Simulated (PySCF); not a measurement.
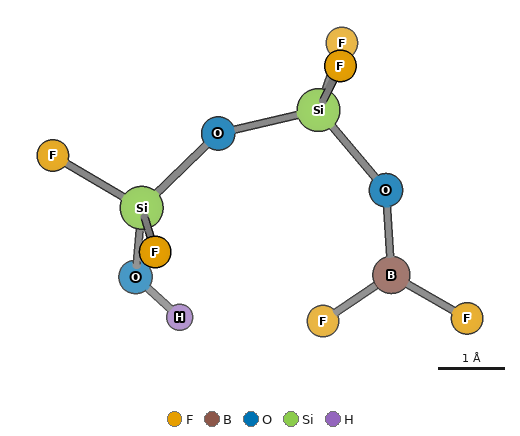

**Figure 1.** The structure as given in the input (ball-and-stick view, seen at a tilt). Bond lengths as drawn: B–F 1.33 to 1.35 Å, B–O 1.34 Å, F–Si 1.57 to 1.59 Å, H–O 0.95 Å and O–Si 1.57 to 1.64 Å.

**Geometry relaxation, with input and output: BSi2HO3F6**

The run: geometry relaxation of BSi2HO3F6. Method and program: PBE0-D3(BJ)/def2-SVP geometry optimisation, gas phase (PySCF 2.14.0).

### Input file
```
{"job": {"xc": "PBE0", "basis": "def2-SVP", "d3": "d3bj", "grid": 2, "kind": "geom", "shake": 0.01}, "charge": 0, "multiplicity": 1}
F      0.683128    -3.288355     1.085346
B      0.433366    -2.105185     0.520069
F     -0.789348    -1.959640    -0.029764
O      1.369387    -1.148700     0.489328
Si     1.630530     0.361737     0.028997
F      2.611862     0.309244    -1.195566
F      2.392560     1.033790     1.255276
O      0.363383     1.195581    -0.390044
Si    -1.250099     1.419605    -0.227106
F     -1.594801     1.379761     1.313448
F     -1.523838     2.877869    -0.743365
O     -2.140342     0.424515    -1.093936
H     -2.175580    -0.517596    -1.005281
```

The first line tells a small driver script what to run in PySCF; the rest is the geometry in Å.

Machine: 1 CPU thread, shared host.

Launched with:
```bash
OMP_NUM_THREADS=1 python <driver script> task.json out
```

### The program's output
```
step   0  E = -1427.88688762  max force = 0.030276
step   1  E = -1427.89350421  max force = 0.011069
step   2  E = -1427.89364939  max force = 0.006519
step   3  E = -1427.89389376  max force = 0.003069
step   4  E = -1427.89394631  max force = 0.001394
step   5  E = -1427.89395130  max force = 0.001806
step   6  E = -1427.89400601  max force = 0.000714
step   7  E = -1427.89404647  max force = 0.000622
step   8  E = -1427.89407773  max force = 0.000888
step   9  E = -1427.89411288  max force = 0.001117
step  10  E = -1427.89415408  max force = 0.001223
step  11  E = -1427.89418957  max force = 0.001041
step  12  E = -1427.89420752  max force = 0.000989
step  13  E = -1427.89422753  max force = 0.000790
step  14  E = -1427.89423451  max force = 0.000596
step  15  E = -1427.89424177  max force = 0.000296
optimisation converged
```

### Trajectory as extended XYZ (Å, eV, eV/Å), 16 frames, from step=0 to step=15
```
13
Properties=species:S:1:pos:R:3:forces:R:3 step=0 energy=-38854.78129
F     0.6831   -3.2884    1.0854   -0.1826   0.9768  -0.3975
B     0.4334   -2.1052    0.5201   -0.2192  -1.1767   0.1670
F    -0.7893   -1.9596   -0.0298    0.6615   0.2023   0.2790
O     1.3694   -1.1487    0.4893   -0.8511  -1.5569   0.3687
Si    1.6305    0.3617    0.0290    1.5120   0.6783   0.6382
F     2.6119    0.3092   -1.1956    0.6821  -0.0372  -0.7986
F     2.3926    1.0338    1.2553    0.0074   0.1884   0.0396
O     0.3634    1.1956   -0.3900   -1.3161   0.4148  -0.1651
Si   -1.2501    1.4196   -0.2271    0.4544   0.1632  -0.3163
F    -1.5948    1.3798    1.3135   -0.1192  -0.1886   0.8578
F    -1.5238    2.8779   -0.7434   -0.2568   0.8564  -0.3019
O    -2.1403    0.4245   -1.0939   -0.4661   0.2264  -0.5603
H    -2.1756   -0.5176   -1.0053    0.0937  -0.7472   0.1895
13
Properties=species:S:1:pos:R:3:forces:R:3 step=1 energy=-38854.96134
F     0.6219   -3.2418    1.1060    0.0488  -0.3831   0.1276
B     0.4237   -2.0855    0.5441    0.0268   0.5692  -0.0741
F    -0.7763   -1.8344    0.0228   -0.1967  -0.0945  -0.0806
O     1.3817   -1.1494    0.5044    0.2372   0.0066   0.0383
Si    1.7067    0.3849    0.0204   -0.1902  -0.1420  -0.0406
F     2.6911    0.3086   -1.2284   -0.0084   0.0111   0.0220
F     2.4552    1.1310    1.2073    0.0481  -0.0196   0.0317
O     0.3563    1.1659   -0.3839   -0.0234   0.1504  -0.1144
Si   -1.2498    1.4766   -0.2774    0.1272  -0.2141   0.1893
F    -1.5981    1.3670    1.2851   -0.0426   0.1048  -0.0583
F    -1.5346    2.9598   -0.7792    0.0370  -0.0543   0.0452
O    -2.1422    0.4595   -1.1593   -0.1251  -0.0316  -0.1177
H    -2.0850   -0.4862   -0.9799    0.0612   0.0970   0.0316
13
Properties=species:S:1:pos:R:3:forces:R:3 step=2 energy=-38854.96529
F     0.6369   -3.2592    1.1002    0.1002  -0.0286   0.1672
B     0.4305   -2.0833    0.5663   -0.0304  -0.0362  -0.3352
F    -0.7715   -1.8783    0.0211   -0.0188   0.1737   0.0461
O     1.3907   -1.1495    0.5140   -0.0212  -0.0788   0.1322
Si    1.7017    0.3806    0.0155   -0.0415  -0.0144  -0.0234
F     2.6779    0.3000   -1.2389   -0.0178   0.0002  -0.0032
F     2.4660    1.1269    1.1933    0.0066  -0.0052   0.0199
O     0.3528    1.1666   -0.3843   -0.0070   0.0216  -0.0363
Si   -1.2511    1.4774   -0.2692    0.0430  -0.0099   0.0953
F    -1.6143    1.3808    1.2897    0.0016   0.0095  -0.0498
F    -1.5154    2.9663   -0.7610    0.0054   0.0293   0.0064
O    -2.1558    0.4862   -1.1693   -0.0529  -0.0255  -0.0337
H    -2.0979   -0.4590   -0.9952    0.0327  -0.0356   0.0145
13
Properties=species:S:1:pos:R:3:forces:R:3 step=3 energy=-38854.97194
F     0.6050   -3.2388    1.1059   -0.0223   0.1410  -0.1207
B     0.4175   -2.0669    0.5440   -0.0776  -0.0688   0.1500
F    -0.7954   -1.8110    0.0403    0.1070  -0.0276  -0.0033
O     1.3954   -1.1529    0.4997    0.0088  -0.1578   0.0116
Si    1.7073    0.3772    0.0074    0.0172   0.0714  -0.0142
F     2.6801    0.3030   -1.2497   -0.0095  -0.0004  -0.0137
F     2.4775    1.1116    1.1896   -0.0148   0.0011  -0.0067
O     0.3578    1.1646   -0.3868    0.0454  -0.0060   0.0010
Si   -1.2467    1.4594   -0.2594   -0.0533   0.0534   0.0133
F    -1.6120    1.3616    1.2978    0.0236  -0.0316  -0.0144
F    -1.5180    2.9504   -0.7397   -0.0103   0.0673  -0.0123
O    -2.1478    0.4709   -1.1683   -0.0238   0.0170   0.0022
H    -2.0701   -0.4733   -0.9988    0.0095  -0.0591   0.0072
13
Properties=species:S:1:pos:R:3:forces:R:3 step=4 energy=-38854.97337
F     0.5960   -3.2385    1.0942   -0.0608   0.0421  -0.0204
B     0.4101   -2.0627    0.5470    0.0319  -0.0151  -0.0369
F    -0.7908   -1.7987    0.0238   -0.0083  -0.0584   0.0367
O     1.3932   -1.1553    0.5035    0.0717  -0.0328   0.0475
Si    1.7072    0.3750    0.0069   -0.0256   0.0318  -0.0121
F     2.6770    0.2964   -1.2523   -0.0038  -0.0030  -0.0053
F     2.4781    1.1124    1.1865   -0.0026  -0.0031  -0.0015
O     0.3589    1.1651   -0.3879    0.0284   0.0179  -0.0143
Si   -1.2460    1.4627   -0.2577   -0.0200  -0.0069  -0.0030
F    -1.6006    1.3582    1.3011    0.0034  -0.0039   0.0093
F    -1.5232    2.9541   -0.7370    0.0021   0.0054   0.0046
O    -2.1470    0.4656   -1.1583   -0.0288   0.0194  -0.0053
H    -2.0623   -0.4789   -0.9878    0.0124   0.0066   0.0006
13
Properties=species:S:1:pos:R:3:forces:R:3 step=5 energy=-38854.97351
F     0.5986   -3.2404    1.1104    0.0461  -0.0929   0.0545
B     0.4178   -2.0696    0.5578   -0.0453   0.0548  -0.0471
F    -0.7875   -1.8141    0.0446   -0.0612   0.0464  -0.0464
O     1.4001   -1.1619    0.5042    0.0715   0.0505   0.0024
Si    1.7045    0.3699   -0.0019   -0.0381  -0.0044   0.0073
F     2.6632    0.2884   -1.2693   -0.0029  -0.0078  -0.0067
F     2.4843    1.1111    1.1693    0.0057  -0.0023   0.0100
O     0.3567    1.1662   -0.3883   -0.0080  -0.0046  -0.0280
Si   -1.2482    1.4695   -0.2533    0.0359  -0.0270   0.0135
F    -1.5980    1.3265    1.3035   -0.0097   0.0117   0.0213
F    -1.5215    2.9732   -0.6979    0.0052  -0.0470   0.0185
O    -2.1536    0.4928   -1.1724   -0.0072  -0.0139  -0.0048
H    -2.0659   -0.4560   -1.0247    0.0079   0.0365   0.0055
13
Properties=species:S:1:pos:R:3:forces:R:3 step=6 energy=-38854.97499
F     0.5784   -3.2307    1.1090    0.0367  -0.0284   0.0185
B     0.4112   -2.0591    0.5504   -0.0267   0.0046  -0.0157
F    -0.7898   -1.7958    0.0288   -0.0211   0.0337  -0.0292
O     1.4025   -1.1601    0.5010    0.0260  -0.0032   0.0074
Si    1.7080    0.3704   -0.0070   -0.0191   0.0140   0.0105
F     2.6623    0.2864   -1.2776   -0.0021  -0.0020  -0.0033
F     2.4919    1.1102    1.1625    0.0030  -0.0017  -0.0011
O     0.3590    1.1661   -0.3890   -0.0040  -0.0051  -0.0255
Si   -1.2462    1.4613   -0.2434    0.0074  -0.0050  -0.0012
F    -1.5896    1.3115    1.3141   -0.0002  -0.0050   0.0214
F    -1.5258    2.9662   -0.6781    0.0004  -0.0218   0.0135
O    -2.1536    0.4889   -1.1653   -0.0006   0.0053   0.0042
H    -2.0578   -0.4596   -1.0233    0.0003   0.0144   0.0004
13
Properties=species:S:1:pos:R:3:forces:R:3 step=7 energy=-38854.97609
F     0.5711   -3.2214    1.1095   -0.0259   0.0292  -0.0279
B     0.4090   -2.0506    0.5448    0.0110  -0.0129  -0.0027
F    -0.7875   -1.7770    0.0151    0.0228  -0.0230   0.0112
O     1.4079   -1.1594    0.4966   -0.0009  -0.0061   0.0029
Si    1.7095    0.3706   -0.0157    0.0066   0.0158   0.0245
F     2.6562    0.2844   -1.2918   -0.0025   0.0044  -0.0049
F     2.5006    1.1102    1.1493    0.0024   0.0034  -0.0056
O     0.3587    1.1667   -0.3895   -0.0077  -0.0149  -0.0320
Si   -1.2467    1.4519   -0.2291   -0.0059   0.0165   0.0074
F    -1.5796    1.2785    1.3287    0.0062  -0.0217   0.0110
F    -1.5334    2.9620   -0.6379   -0.0061   0.0064   0.0088
O    -2.1588    0.4946   -1.1620    0.0077   0.0115   0.0103
H    -2.0566   -0.4550   -1.0360   -0.0076  -0.0086  -0.0030
13
Properties=species:S:1:pos:R:3:forces:R:3 step=8 energy=-38854.97695
F     0.5562   -3.2102    1.1059   -0.0134   0.0322  -0.0289
B     0.4069   -2.0394    0.5376    0.0204  -0.0152   0.0083
F    -0.7856   -1.7586    0.0022    0.0298  -0.0240   0.0091
O     1.4133   -1.1560    0.4916   -0.0231  -0.0192   0.0003
Si    1.7124    0.3740   -0.0239    0.0127   0.0161   0.0332
F     2.6521    0.2865   -1.3052   -0.0031   0.0084  -0.0010
F     2.5087    1.1145    1.1368    0.0043   0.0028  -0.0086
O     0.3590    1.1689   -0.3905   -0.0083  -0.0117  -0.0456
Si   -1.2471    1.4413   -0.2150   -0.0161   0.0107   0.0178
F    -1.5655    1.2400    1.3429    0.0045  -0.0232   0.0023
F    -1.5463    2.9556   -0.5972   -0.0049   0.0133   0.0090
O    -2.1616    0.4949   -1.1563    0.0088   0.0180   0.0062
H    -2.0520   -0.4558   -1.0469   -0.0116  -0.0081  -0.0021
13
Properties=species:S:1:pos:R:3:forces:R:3 step=9 energy=-38854.97790
F     0.5536   -3.2014    1.1047    0.0012   0.0176  -0.0174
B     0.4107   -2.0323    0.5324    0.0180  -0.0098   0.0047
F    -0.7788   -1.7513   -0.0093    0.0230  -0.0149   0.0010
O     1.4195   -1.1513    0.4872   -0.0275  -0.0102  -0.0007
Si    1.7134    0.3792   -0.0313    0.0158   0.0119   0.0407
F     2.6470    0.2924   -1.3171   -0.0041   0.0100   0.0004
F     2.5142    1.1222    1.1249    0.0048   0.0016  -0.0066
O     0.3570    1.1723   -0.3911   -0.0122  -0.0158  -0.0574
Si   -1.2498    1.4314   -0.2019   -0.0131   0.0082   0.0340
F    -1.5545    1.1993    1.3547   -0.0018  -0.0199  -0.0075
F    -1.5602    2.9502   -0.5557   -0.0025   0.0171   0.0084
O    -2.1674    0.4986   -1.1533    0.0101   0.0115  -0.0013
H    -2.0542   -0.4536   -1.0622   -0.0118  -0.0074   0.0019
13
Properties=species:S:1:pos:R:3:forces:R:3 step=10 energy=-38854.97902
F     0.5661   -3.1943    1.1019    0.0263  -0.0211   0.0110
B     0.4237   -2.0289    0.5239    0.0044   0.0063  -0.0136
F    -0.7619   -1.7582   -0.0296   -0.0034   0.0088  -0.0164
O     1.4278   -1.1425    0.4824   -0.0141   0.0175   0.0047
Si    1.7123    0.3902   -0.0366    0.0125   0.0052   0.0368
F     2.6412    0.3082   -1.3260   -0.0048   0.0089  -0.0004
F     2.5149    1.1379    1.1153    0.0021  -0.0033   0.0011
O     0.3512    1.1785   -0.3915   -0.0159  -0.0280  -0.0629
Si   -1.2568    1.4205   -0.1878    0.0016   0.0076   0.0513
F    -1.5460    1.1530    1.3665   -0.0119  -0.0074  -0.0141
F    -1.5807    2.9432   -0.5114    0.0010   0.0133   0.0108
O    -2.1773    0.5009   -1.1483    0.0080  -0.0055  -0.0174
H    -2.0639   -0.4528   -1.0768   -0.0059  -0.0023   0.0091
13
Properties=species:S:1:pos:R:3:forces:R:3 step=11 energy=-38854.97999
F     0.5926   -3.1872    1.0944    0.0220  -0.0247   0.0116
B     0.4449   -2.0268    0.5076    0.0021   0.0076  -0.0221
F    -0.7342   -1.7732   -0.0672   -0.0058   0.0103  -0.0097
O     1.4387   -1.1285    0.4769   -0.0116   0.0291   0.0156
Si    1.7087    0.4075   -0.0400    0.0161   0.0051   0.0208
F     2.6342    0.3349   -1.3325   -0.0042   0.0094  -0.0006
F     2.5098    1.1607    1.1093   -0.0024  -0.0069   0.0066
O     0.3406    1.1863   -0.3912   -0.0170  -0.0416  -0.0535
Si   -1.2684    1.4063   -0.1701    0.0112   0.0162   0.0532
F    -1.5421    1.1025    1.3806   -0.0150   0.0021  -0.0142
F    -1.6083    2.9320   -0.4621    0.0004   0.0131   0.0109
O    -2.1900    0.4979   -1.1394    0.0025  -0.0142  -0.0295
H    -2.0759   -0.4568   -1.0842    0.0016  -0.0054   0.0109
13
Properties=species:S:1:pos:R:3:forces:R:3 step=12 energy=-38854.98048
F     0.6458   -3.1882    1.0655    0.0277  -0.0312   0.0172
B     0.4808   -2.0290    0.4813   -0.0078   0.0114  -0.0274
F    -0.6940   -1.8004   -0.1112   -0.0224   0.0238  -0.0102
O     1.4529   -1.1069    0.4708    0.0020   0.0277   0.0297
Si    1.7011    0.4352   -0.0367    0.0087   0.0123  -0.0125
F     2.6291    0.3836   -1.3286   -0.0040   0.0053   0.0019
F     2.4902    1.1949    1.1163   -0.0063  -0.0105   0.0121
O     0.3223    1.1960   -0.3897   -0.0094  -0.0508  -0.0282
Si   -1.2879    1.3897   -0.1526    0.0202   0.0169   0.0432
F    -1.5480    1.0548    1.3942   -0.0100   0.0144  -0.0111
F    -1.6480    2.9158   -0.4194   -0.0018  -0.0019   0.0136
O    -2.2041    0.4826   -1.1277   -0.0108  -0.0180  -0.0392
H    -2.0898   -0.4726   -1.0800    0.0139   0.0007   0.0109
13
Properties=species:S:1:pos:R:3:forces:R:3 step=13 energy=-38854.98102
F     0.6845   -3.1905    1.0353   -0.0100   0.0128  -0.0117
B     0.5013   -2.0246    0.4679    0.0031  -0.0083  -0.0064
F    -0.6786   -1.7983   -0.1164    0.0048  -0.0077   0.0062
O     1.4634   -1.0917    0.4677    0.0008  -0.0026   0.0267
Si    1.6966    0.4534   -0.0351    0.0077   0.0251  -0.0190
F     2.6253    0.4162   -1.3269   -0.0006   0.0028   0.0057
F     2.4768    1.2157    1.1221   -0.0046  -0.0033   0.0061
O     0.3097    1.1990   -0.3887    0.0000  -0.0406  -0.0081
Si   -1.3010    1.3741   -0.1422    0.0087   0.0154   0.0191
F    -1.5570    1.0163    1.3999   -0.0004   0.0123  -0.0028
F    -1.6754    2.9007   -0.3859   -0.0062   0.0019   0.0072
O    -2.2083    0.4699   -1.1290   -0.0159  -0.0035  -0.0294
H    -2.0868   -0.4845   -1.0866    0.0126  -0.0041   0.0065
13
Properties=species:S:1:pos:R:3:forces:R:3 step=14 energy=-38854.98121
F     0.7020   -3.1953    1.0186   -0.0021   0.0026  -0.0009
B     0.5124   -2.0264    0.4601    0.0013  -0.0036  -0.0053
F    -0.6677   -1.8054   -0.1253   -0.0036   0.0025   0.0006
O     1.4669   -1.0859    0.4709    0.0032  -0.0081   0.0209
Si    1.6935    0.4610   -0.0295   -0.0002   0.0230  -0.0118
F     2.6282    0.4315   -1.3170   -0.0006   0.0006   0.0040
F     2.4632    1.2255    1.1332    0.0008  -0.0006   0.0032
O     0.3035    1.1979   -0.3886   -0.0039  -0.0307  -0.0027
Si   -1.3077    1.3712   -0.1428    0.0076   0.0157   0.0048
F    -1.5648    1.0189    1.4002    0.0010   0.0031  -0.0015
F    -1.6867    2.8963   -0.3894   -0.0015  -0.0058  -0.0015
O    -2.2094    0.4599   -1.1292   -0.0123   0.0047  -0.0084
H    -2.0830   -0.4936   -1.0791    0.0103  -0.0033  -0.0014
13
Properties=species:S:1:pos:R:3:forces:R:3 step=15 energy=-38854.98141
F     0.7002   -3.1991    1.0174    0.0003   0.0002   0.0037
B     0.5114   -2.0272    0.4651   -0.0001   0.0002  -0.0047
F    -0.6691   -1.8029   -0.1187   -0.0028   0.0025  -0.0008
O     1.4661   -1.0872    0.4808    0.0046  -0.0080   0.0125
Si    1.6932    0.4588   -0.0236   -0.0052   0.0136   0.0063
F     2.6326    0.4273   -1.3075    0.0016   0.0008   0.0006
F     2.4572    1.2264    1.1409    0.0037   0.0013  -0.0015
O     0.3032    1.1916   -0.3893   -0.0086  -0.0142  -0.0034
Si   -1.3083    1.3736   -0.1513    0.0035   0.0111  -0.0085
F    -1.5735    1.0359    1.3933   -0.0001  -0.0073  -0.0008
F    -1.6832    2.8979   -0.4092    0.0042  -0.0065  -0.0094
O    -2.2058    0.4566   -1.1370   -0.0033   0.0068   0.0152
H    -2.0735   -0.4960   -1.0790    0.0023  -0.0006  -0.0093
```

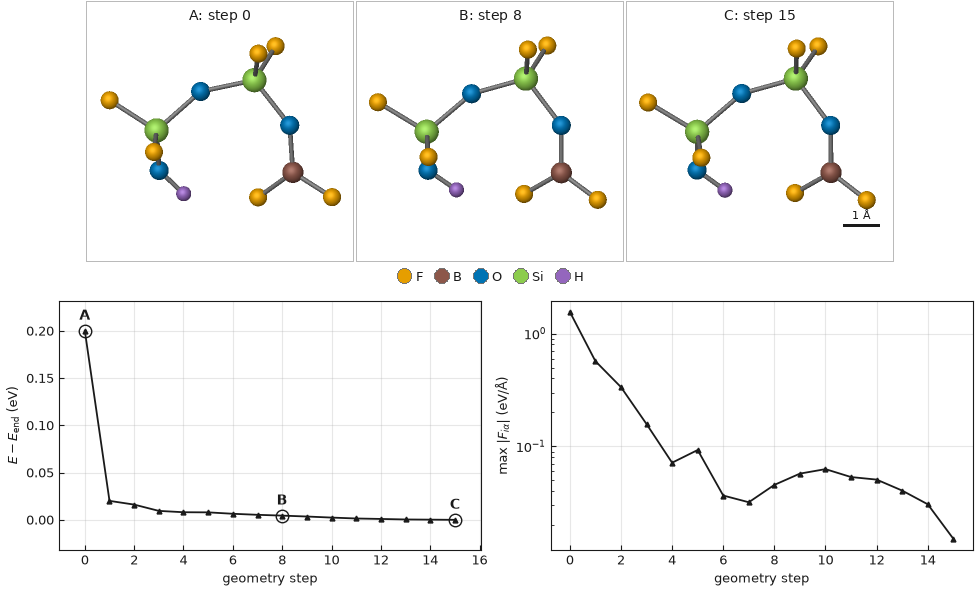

**Figure 2.** Frames of the relaxation (ball-and-stick view, seen at a tilt) above the curves, on which the letters mark them (steps are counted from 0).

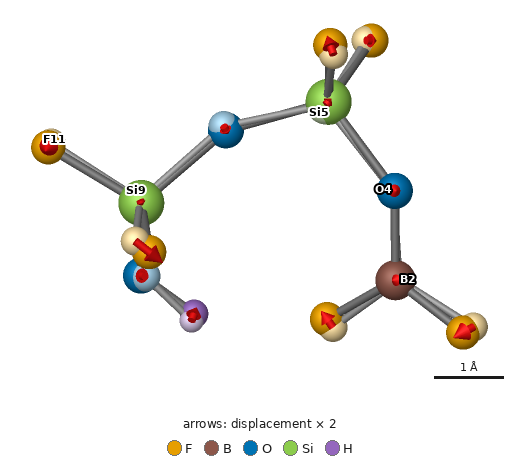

**Figure 3.** Start (faint) and end (solid) with the displacements as red arrows, magnified 2 times (ball-and-stick view, seen at a tilt). The two geometries are laid on each other by the best rigid fit. The largest move after the best rigid fit is that of F10, 0.26 Å. Largest moves by element: F 0.26 Å, H 0.13 Å, O 0.11 Å, B 0.08 Å, Si 0.06 Å. Distances before and after: O4–Si5 1.600 → 1.642 Å, Si5–O8 1.574 → 1.613 Å, Si9–O12 1.592 → 1.618 Å, F1–B2 1.335 → 1.309 Å. Among the angles that change: Si9–O12–H13 126.3° → 116.6°, O4–Si5–O8 116.4° → 112.2°, B2–O4–Si5 142.7° → 139.1°. Over 15 geometry steps the energy falls by 0.200 eV. Largest force component: 1.6 eV/Å at the start, 0.015 eV/Å at the end. (Atoms are counted from 1 in the order of the input.)

### Summary

```json
{"quantity": "outcome", "value": "converged"}
{"quantity": "total energy", "value": "−1427.894242 hartree"}
{"quantity": "dipole moment", "value": "1.98 D"}
{"quantity": "point group", "value": "C1"}
{"quantity": "wall time", "value": "4 min"}
{"quantity": "peak memory", "value": "1 GiB"}
```

Hardware: one thread of Intel Xeon 6975P-C. The machine was shared with other jobs.
